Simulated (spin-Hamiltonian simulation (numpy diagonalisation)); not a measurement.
# A nitrogen-centred radical: spin levels against field

Levels of a spin Hamiltonian for a nitrogen-centred radical with the field along y. Spin S = 1/2; g = 2.0090, 2.0046 and 2.0022 along x, y and z; A⊥(¹⁴N) = 5.10 MHz and A∥(¹⁴N) = 107 MHz.

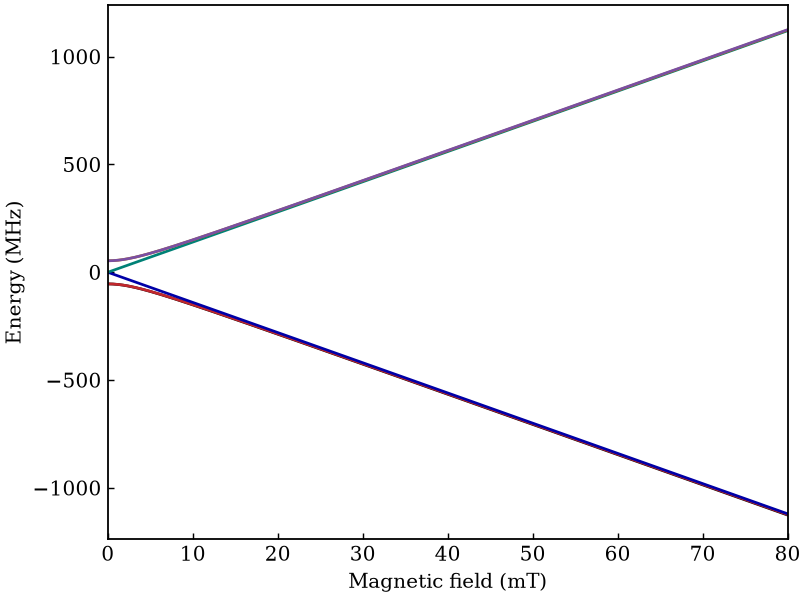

The diagram has 6 levels: 2S + 1 = 2 for the electron spin times 2I + 1 = 3 for the ¹⁴N nucleus. At zero field they fall into three groups between 0 and 107 MHz above the lowest. The splitting comes from the hyperfine coupling alone. Towards strong fields the slopes approach ±g μ_B/2h = ±14.0 GHz/T.

Unless a measurement is named, the values are calculated.
